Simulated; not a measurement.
## Band-structure calculation, with input and output: ZnCrSe3

System: ZnCrSe3 (P4mm, 5 atoms in the cell).
Method: DFT PBE, scalar-relativistic, plane waves, PAW, spin-polarised.

The structure was made by a generator, so it may or may not be a known phase. Figures and captions count atoms from 1; the log counts them from 0 in places.

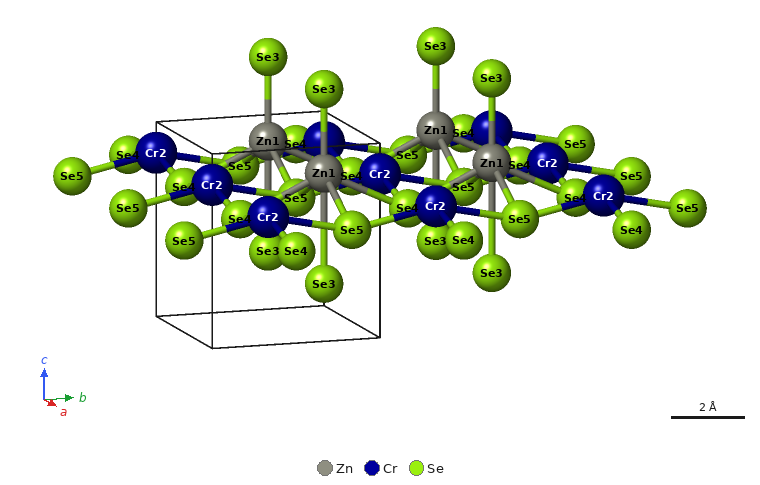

**Figure 1.** The structure as given in the input (ball-and-stick view of the cell of the calculation, repeated 2 × 2 × 1, seen slightly off an axis; bonded neighbours outside the cell are drawn too; atoms are numbered from 1 in the order of the input). An atom can appear more than once, as a periodic image.

**Input file**
```yaml
crystal:
  lattice:
    - [4.8978983909, 0.0, 0.0]
    - [0.0, 4.8978983909, 0.0]
    - [0.0, 0.0, 5.4893422983]
  atoms:
    - { symbol: Zn, position: [0.5, 0.5, 0.9558854437] }
    - { symbol: Cr, position: [0.0, 0.0, 0.8411596843], spin: 3.59 }
    - { symbol: Se, position: [0.5, 0.5, 0.388635285], spin: -0.28 }
    - { symbol: Se, position: [0.5, 0.0, 0.7479526985], spin: -0.17 }
    - { symbol: Se, position: [0.0, 0.5, 0.7479526985], spin: -0.17 }
basis:
  ecutwfc: 420
kpoints:
  mp_grid: { grid: [8, 8, 8] }
  band_path:
    path:
      - [[0.0, 0.0, 0.0], [0.0, 0.5, 0.0], [0.5, 0.5, 0.0], [0.0, 0.0, 0.0], [0.0, 0.0, 0.5], [0.0, 0.5, 0.5], [0.5, 0.5, 0.5], [0.0, 0.0, 0.5]]
      - [[0.0, 0.5, 0.0], [0.0, 0.5, 0.5]]
      - [[0.5, 0.5, 0.0], [0.5, 0.5, 0.5]]
    npoints: 14
hamiltonian:
  xc: pbe
scf:
  occupations: { method: gaussian, width: 0.1 }
  n_extra_bands: 12
output:
  forces: true
  stress: true
  eigenvalues: true
  populations: true
  dos: { projected: true, de: 0.02, nscf_kmesh: { grid: [10, 10, 10] } }
  bader: true
  write_density: true
  write_potential: true
  elf: true
  volumetric_format: npy
magnetization:
  spin_polarized: true
checkpoint:
  read: start.run
  write: ck
  compress: false
  write_wavefunctions: false
  write_every: 100000
```

Machine: 1 thread of AMD EPYC (Zen 5), 16 GiB of memory available, shared host.

Launched with:
```bash
dft run input.yaml --threads 1 --pin off --max-ram 2560MiB --backend cpu --events-out ev --progress --plain --runs-dir out
```

**What the program printed**
```
Warning: checkpoint.read: spin seed differs: saved 75771aa58a5b…, current 699713db84a8…; the loaded state replaces the seed-built initial guess (but the starting_ns of a DFT+U solve that opens without the state's occupation matrices), so the run may converge into the producing seed's basin, or, where the symmetry group that follows from this deck's starting moments and starting_ns does not hold the saved magnetisation, lose that magnetisation at its first build. Where atoms have moved since the state was saved, this difference can also decide whether moments are moved with them. A self-consistent run of this deck without the state starts from its starting moments and, under a DFT+U term, its starting_ns
scf.n_extra_bands = 12 over 37 filled bands (N_el = 74.0): the run solves 49 bands
Engine: dft, x86_64-unknown-linux-gnu
Pseudopotentials: kind: paw
Pseudopotential: Zn, paw, valence charge 12, recommended cutoff 420 eV (normal), Zn.paw
Pseudopotential: Cr, paw, valence charge 14, recommended cutoff 420 eV (normal), Cr.paw
Pseudopotential: Se, paw, valence charge 16, recommended cutoff 420 eV (normal), Se.paw
Functional definition: PBE
  parameter kappa = 0.804
  parameter beta = 0.06672455060314922
  exchange = pbe_x(kappa = kappa, mu = beta*pi^2/3)
  correlation = pbe_c(beta = beta)
Crystal: 5 atoms, lattice volume = 131.686 Å³
Basis set: ecut = 420 eV, 2575 PW (Γ), exchange–correlation on 72×72×80 points (8 copies of the dense FFT grid, shifted against one another)
Bands: 49, of which v1, the nominal top of the filled ones, is band 37 counted from 1 (36 counted from 0)
Symmetry: 8 space group operations
Space group: P4mm (ITA 99), of the structure as read, at distance tolerance 5.1e-5 Å
Magnetic group: BNS 99.163 (UNI 823), of the structure as read, at distance tolerance 5.1e-5 Å
k-points: 75 of 512 (time reversal used)
Non-local potential: Zn, projectors of the file, l = 0: 2, l = 1: 2, l = 2: 3, l = 3: 1
Non-local potential: Cr, projectors of the file, l = 0: 3, l = 1: 2, l = 2: 3, l = 3: 1
Non-local potential: Se, projectors of the file, l = 0: 2, l = 1: 2, l = 2: 3, l = 3: 1
PAW form: soft (Blöchl's): semilocal exchange-correlation on the pseudo side does not see the compensation charge
PAW one-centre angular grid: Zn, 590 points (default); XC on 64 Gauss nodes
PAW one-centre angular grid: Cr, 590 points (default); XC on 64 Gauss nodes
PAW one-centre angular grid: Se, 590 points (default); XC on 64 Gauss nodes
Initial density: read from a saved state, or passed on in memory by an earlier SCF of this step, an earlier step, the calling program or the single point that the run made first
Stability of the state it starts from, as read at its close in the collinear treatment: not read negative (Ritz values of 1 − χ₀K, real part plus size of imaginary part, from 1.0 to 1.4, by its mixing steps under the symmetry group of the SCF that read it); its run was given moments
Starting moments: Σ|m| = 4.21 μB on 4 of 5 sites; this step starts from the density that it was given
Initial wavefunctions: pseudopotential atomic-orbital guess
Functional: x = pbe(κ = 0.804, μ = 0.2195149727645171), c = pbe(β = 0.06672455060314922)
iter 1 solved again at ethr=1.82e-7 eV; its pass at ethr=3.10e-3 eV (dr2=1.34e-4 eV) is discarded
SCF iter   1: F=—  HF=-23103.500602 eV  |F-HF|=—  |Δ(HF+E_count)|=         —  Δρ=1.60e-7 (↑1.60e-7 ↓1.33e-7)  dr2=1.45e-10  dr2_m=1.78e-12  M=2.879 μB ∫|m|=4.754 μB  β_m=0.30  ethr=1.82e-7  ⟨swp⟩=3.1  Hψ=46217  notcnv=0
eigensolver tolerance schedule: the retry pair's looser diagonalisation over-reported the residual by 929534.45 of it (diagonalisation noise at an unbounded share of the residual, at the tolerance the schedule requests for it); recorded, not acted on — ethr = c·dr2/N_el stays at c = 1.0e-1
preconditioner: auto → none  [metal: Δε(μ)=0.001 eV  Ē_g=9.928 eV  σ=0.100 eV  W_gap=0.01  n_scr=28 (ndim 8)  ℏωp=19.4 eV  f_vac=0.200  D(μ)=5.13/eV (n_scr^D=40)]
SCF iter   2: F=—  HF=-23103.500595 eV  |F-HF|=—  |Δ(HF+E_count)|=   7.36e-6  Δρ=1.55e-7 (↑1.55e-7 ↓7.68e-8)  dr2=1.15e-10  dr2_m=3.27e-12  M=2.879 μB ∫|m|=4.754 μB  β_m=0.24  ethr=1.00e-12  ⟨swp⟩=11.7  Hψ=49057  notcnv=0
SCF iter   3: F=-23103.500595 eV  HF=-23103.500595 eV  |F-HF|=3.27e-11  |Δ(HF+E_count)|=  1.82e-11  Δρ=6.09e-8 (↑6.09e-8 ↓5.23e-8)  dr2=3.19e-11  dr2_m=1.08e-12  M=2.879 μB ∫|m|=4.754 μB  ethr=1.00e-12  ⟨swp⟩=4.0  Hψ=29668  notcnv=0
SCF 1 converged in 3 iterations: F = -23103.500595 eV  dr2 = 3.19e-11
  greatest PAW one-centre occupation: 1.000 electrons in one spin orbital (limit 2), on the Se atom at site 2 (counted from 0), in its partial waves of l = 2
NSCF: frozen V_eff on 129 k-points
NSCF: frozen V_eff on 126 k-points
SCF converged after 3 iterations
Magnetization: 2.8791 μB (38.4395 up, 35.5605 down)
Absolute magnetization: 4.7171 μB (∫|ρ↑−ρ↓|, with the PAW one-centre terms)
Spin contamination: 0.8260 ħ² per cell (⟨S²⟩ above its minimum at these occupations)
Per-site moments (μB) at R_I (Å): [(-0.008757402227260963, 0.9798987034776651), (3.263872414260288, 1.0320031824981277), (-0.2543868643509815, 0.9798987034776651), (-0.1542846125450327, 1.0320031824981277), (-0.15428461254503187, 1.0320031824981277)]
Free energy (F): -23103.500595 eV
Harris-Foulkes:  -23103.500595 eV  (|F-HF|=3.27e-11)
Internal energy: -23103.474952 eV  (E = F + TS)
E sigma→0 (E₀):  -23103.487773 eV
Entropy (-TS):   -0.025643 eV (-5.129 meV/atom)
Fermi energy:    6.399818 eV
--- Per-component energies (eV) ---
  E_band       = -1540.929713
  E_kinetic    = 825.215790
  E_local      = -12731.720621  (includes V_loc(G=0)·N_el)
  E_nonlocal   = -1086.672280
  E_hartree    = 5979.560319
  E_xc         = -585.089156
  E_vxc        = -518.590724  (∫ρ·V_xc dr)
  E_paw        = -8762.536339  (= ΣΔE_a)
  E_vpaw       = 11.719451  (= ΣTr[D̂ρ^β])
  E_aug_tail   = -0.001792  (compensation charges beyond the density's cutoff)
  E_ewald      = -6742.230872
  E_smearing   = -0.025643  (= −TS)
  E_closure    = 0.000000  (closes the sum)
  Σ components = -23103.500595   (vs F -23103.500595, Δ=0.00e0)
--- Forces (eV/Å), atoms counted from 1 ---
  atom   1  Zn     0.00000000     0.00000000    -0.00046814
  atom   2  Cr     0.00000000     0.00000000     0.00082173
  atom   3  Se    -0.00000000     0.00000000    -0.00015998
  atom   4  Se     0.00000000     0.00000000    -0.00009587
  atom   5  Se     0.00000000     0.00000000    -0.00009587
  max |Σ_I F_I| component: 1.86e-6 eV/Å
--- Stress (GPa, compression-positive) ---
        0.003823       0.000000       0.000000
        0.000000       0.003823       0.000000
        0.000000       0.000000       0.010018
  P = ⅓ Tr σ = 0.0059 GPa (0.059 kbar)
--- Band table (eV; the first three rows and the last of 150) ---
  k-point 0 ↑: bands = ["-66.3107", "-41.3099", "-41.3089", "-41.3006", "-41.3006", "-41.2832", "-41.2799", "-41.2567", "-41.2555", "-41.2530", "-41.2530", "-40.7306", "-40.7183", "-40.7183", "-40.6973", "-40.6968", "-37.7128", "-37.7128", "-37.6690", "-7.5274", "-5.8387", "-5.1830", "-0.4262", "-0.4262", "-0.2906", "-0.2235", "-0.1951", "1.8701", "1.9321", "1.9321", "4.4985", "4.4985", "4.6939", "4.7027", "4.8446", "5.5342", "5.7136", "5.7136", "6.6417", "6.7239", "6.7239", "7.2393", "8.9067", "11.2446", "11.5805", "11.5805", "13.1458", "13.6018", "14.1633"]
  k-point 1 ↑: bands = ["-66.3107", "-41.3099", "-41.3089", "-41.3006", "-41.3006", "-41.2832", "-41.2799", "-41.2567", "-41.2555", "-41.2530", "-41.2530", "-40.7306", "-40.7183", "-40.7183", "-40.6973", "-40.6968", "-37.7128", "-37.7128", "-37.6690", "-7.5106", "-5.8377", "-5.2084", "-0.4318", "-0.4318", "-0.2905", "-0.2621", "-0.2242", "1.9597", "1.9597", "1.9911", "4.5168", "4.5168", "4.6857", "4.6943", "4.7073", "5.5480", "5.6818", "5.6818", "6.6228", "6.6228", "6.6297", "7.3376", "9.1040", "11.2854", "11.8160", "11.8160", "13.3502", "13.6307", "13.8784"]
  k-point 2 ↑: bands = ["-66.3107", "-41.3099", "-41.3089", "-41.3006", "-41.3006", "-41.2832", "-41.2799", "-41.2567", "-41.2555", "-41.2530", "-41.2530", "-40.7306", "-40.7183", "-40.7183", "-40.6973", "-40.6968", "-37.7128", "-37.7128", "-37.6690", "-7.4684", "-5.8352", "-5.2716", "-0.4449", "-0.4449", "-0.4000", "-0.2904", "-0.2261", "2.0280", "2.0280", "2.2810", "4.3760", "4.5733", "4.5733", "4.6451", "4.6952", "5.5604", "5.5709", "5.5709", "6.4225", "6.4225", "6.6026", "7.6795", "9.5392", "11.3535", "12.4068", "12.4068", "13.1573", "13.7066", "13.9329"]
  k-point 74 ↓: bands = ["-62.8005", "-41.3348", "-41.3348", "-41.3285", "-41.3280", "-41.3093", "-41.3093", "-41.2905", "-41.2905", "-41.2867", "-41.2862", "-40.7716", "-40.7653", "-40.7653", "-40.7627", "-40.7614", "-34.4275", "-34.4275", "-33.8494", "-6.5180", "-6.5180", "-5.8574", "-0.6963", "-0.4355", "-0.4164", "-0.2871", "-0.2871", "-0.1149", "1.3326", "2.8363", "2.8363", "3.7744", "5.6817", "6.4089", "6.5184", "6.5184", "8.4313", "8.8871", "8.8871", "8.9260", "9.3099", "9.4760", "10.9876", "11.1710", "11.1710", "14.1510", "14.8250", "14.8250", "15.3204"]
--- Löwdin populations: 5 sites ---
  site symbol       q [e]    m [muB]
     0     Zn     10.8377     0.0225
     1     Cr     13.3414     3.7843
     2     Se     16.5080    -0.4921
     3     Se     16.4731    -0.2344
     4     Se     16.4731    -0.2344
  spilling = 0.004955 (of n_electrons = 74.000000)
--- Bader charges: 5 sites ---
  site symbol  charge [e]  shift [e]    m [muB]
     0     Zn      0.6370     0.0019    -0.0108
     1     Cr      1.0307     0.0010     3.6482
     2     Se     -0.3749     0.0003    -0.4646
     3     Se     -0.6464     0.0016    -0.1469
     4     Se     -0.6464     0.0016    -0.1469
  estimated error of the sums over rays = 4.1e-4 e
```

**File bader_charges.tsv**
```
# site	symbol	x_ang	y_ang	z_ang	partial_charge_e	electrons	volume_ang3	relative_density_drop	shared_charge_e	partial_wave_shift_e	spin_moment_mub
# quadrature_error_electrons = 4.1e-4
0	Zn	2.4489	2.4489	5.2472	0.63697	29.36303	15.55	-	0.63697	0.00187	-0.01076
1	Cr	0.0000	0.0000	4.6174	1.03074	22.96926	18.52	-	1.03074	0.00102	3.64820
2	Se	2.4489	2.4489	2.1334	-0.37489	34.37489	36.46	-	-0.37489	0.00025	-0.46464
3	Se	2.4489	0.0000	4.1058	-0.64641	34.64641	28.87	-	-0.64641	0.00157	-0.14685
4	Se	0.0000	2.4489	4.1058	-0.64640	34.64640	28.87	-	-0.64640	0.00157	-0.14685
```

**File populations.tsv**
```
# site	symbol	l	j	q_up	q_dn
# orbitals = lowdin
# n_electrons = 74.000000
# spilling = 0.004955
0	Zn	0_4S	-	0.451254	0.421185
0	Zn	2_3D	-	4.978834	4.986407
1	Cr	0_3S	-	0.998267	0.998624
1	Cr	0_4S	-	0.294715	0.197223
1	Cr	1_3P	-	2.997682	2.998155
1	Cr	2_3D	-	4.272201	0.584551
2	Se	0_4S	-	0.979508	0.982113
2	Se	1_4P	-	2.028486	2.517969
2	Se	2_3D	-	4.999973	4.999965
3	Se	0_4S	-	0.938910	0.931753
3	Se	1_4P	-	2.180535	2.422083
3	Se	2_3D	-	4.999937	4.999899
4	Se	0_4S	-	0.938910	0.931753
4	Se	1_4P	-	2.180535	2.422083
4	Se	2_3D	-	4.999937	4.999899
```

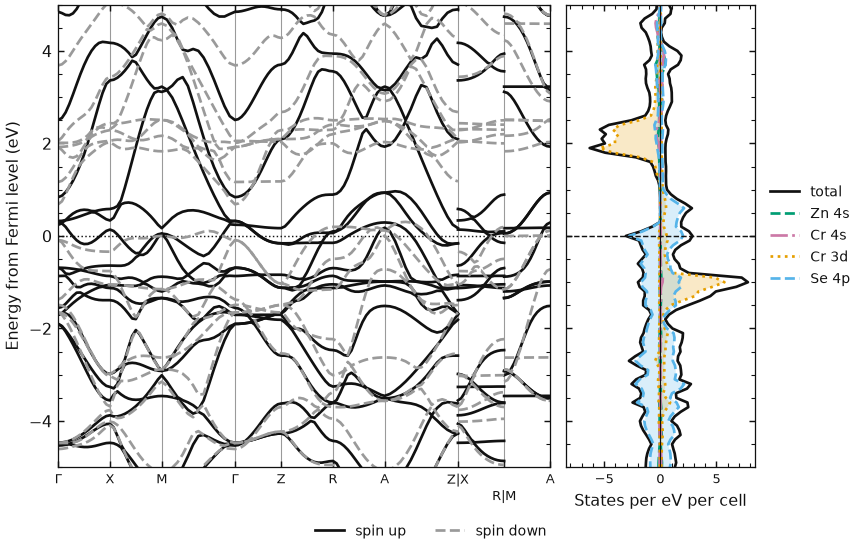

**Figure 2.** Band structure along Γ–X–M–Γ–Z–R–A–Z|X–R|M–A and density of states (projected on Löwdin-orthogonalised atomic shells), with energies from the Fermi level. Bands cross the Fermi level: a metal at this level of theory.

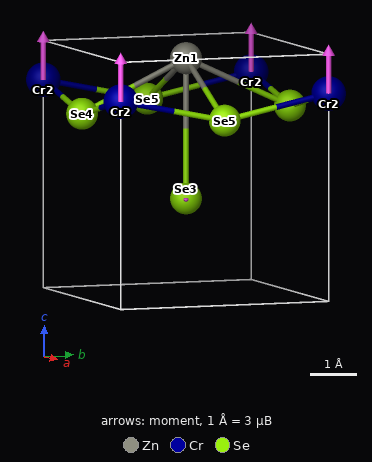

**Figure 3.** Magnetic moments of the sites as pink arrows (ball-and-stick view of the cell of the calculation, seen slightly off an axis; atoms are numbered from 1 in the order of the input); small moments hardly show. The run is collinear, so the axis drawn is arbitrary. Site moments: Cr2 (3.26 μB); Se3 (−0.25 μB); Se4, Se5 (−0.15 μB). They are counted near the atoms and needn't add up to the moment of the cell.

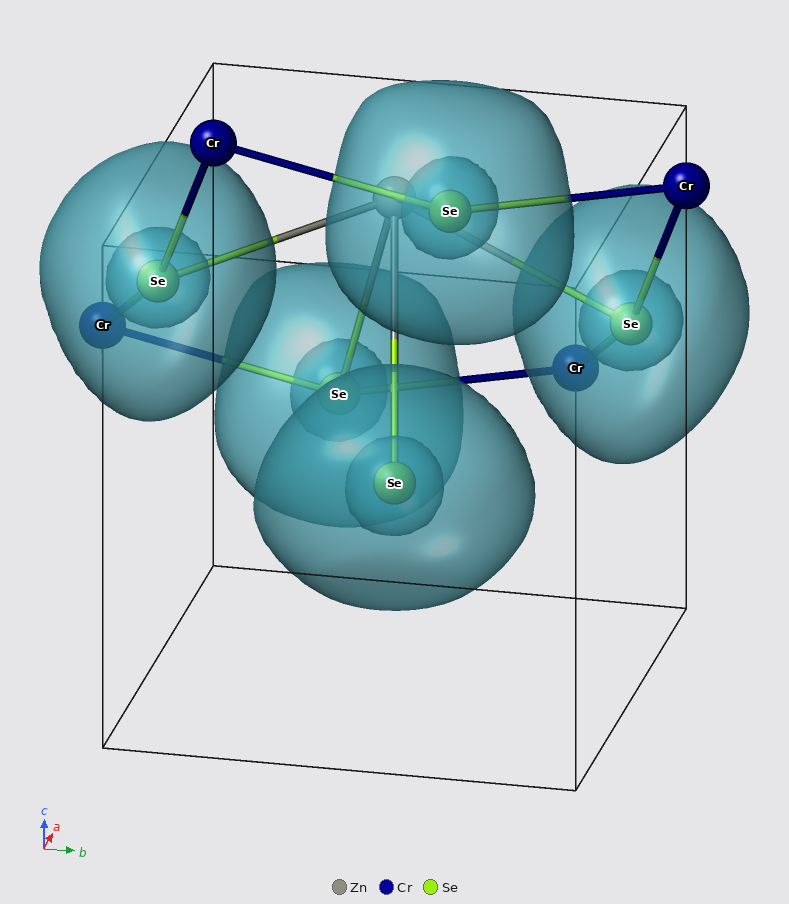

**Figure 4.** Isosurface of the electron localisation function at 0.6 (cyan), seen at an oblique angle. Core shells and regions of very low density are left out. Sticks mark near contacts. The outline is the cell set on symmetry axes. Values along the shortest contacts: Zn–Se (2.38 Å): the ELF is about 0.55 at the midpoint; no shared pair; the contact is polar. Cr–Se (2.50 Å): the ELF is about 0.50 at the midpoint (no shared pair; the contact is polar). Core electrons are frozen (PAW), so the fields are smoothed inside the atomic spheres.

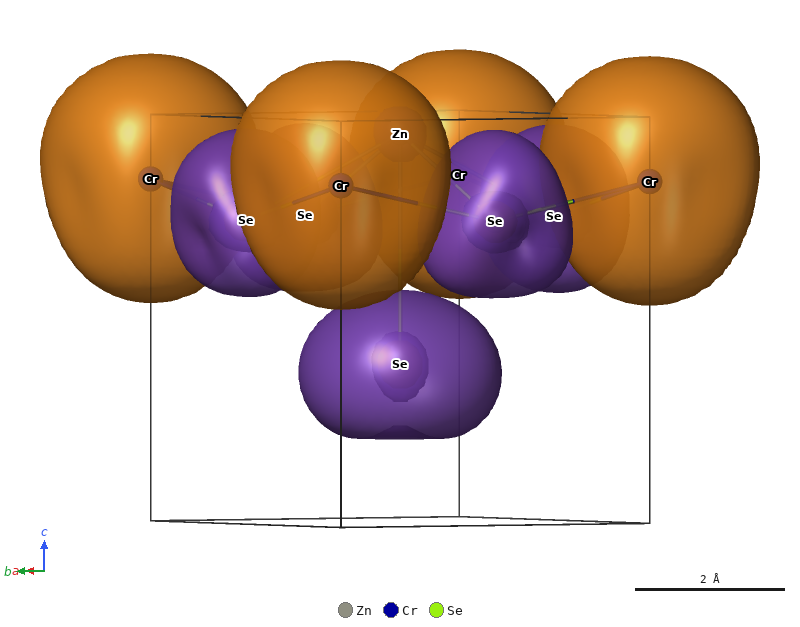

**Figure 5.** Isosurfaces of the spin density (up minus down) at +0.02 (orange) and −0.02 e/Å³ (purple), seen at an oblique angle. Sticks mark near contacts. The outline is the cell set on symmetry axes. The cell of the calculation (5 atoms) carries 2.9 μB net.

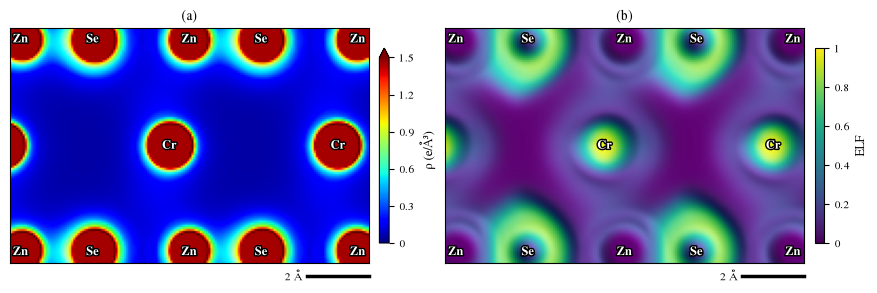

**Figure 6.** (a) valence charge density (pseudo); (b) electron localisation function on the (11̄0) plane of the conventional cell. Atoms in the plane: Zn, Cr and Se. Zn–Se (2.38 Å): ρ is about 0.51 e/Å³ halfway; the ELF is about 0.55 at the midpoint; a polar contact without a shared pair, in a metal. Away from the nuclei the density in this plane falls to 0.003 e/Å³ at its lowest. The strong features right at Cr lie inside the PAW spheres (semicore, d or f shells) and say nothing about bonding.

**Summary**

```csv
quantity,value
outcome,converged
space group (tolerance 0.01 Å),P4mm (99)
electrons treated,74
free energy,−23103.5006 eV
Fermi energy,6.400 eV
gap on the k-point mesh,none (metallic)
net moment of the cell,2.88 μB
integrated absolute moment,4.72 μB
pressure,0.01 GPa
largest force (length of the vector),0.001 eV/Å
wall time,1.8 min
peak memory,1 GiB
```

**Notes**

The program warns: the state was not tested for a lower one.
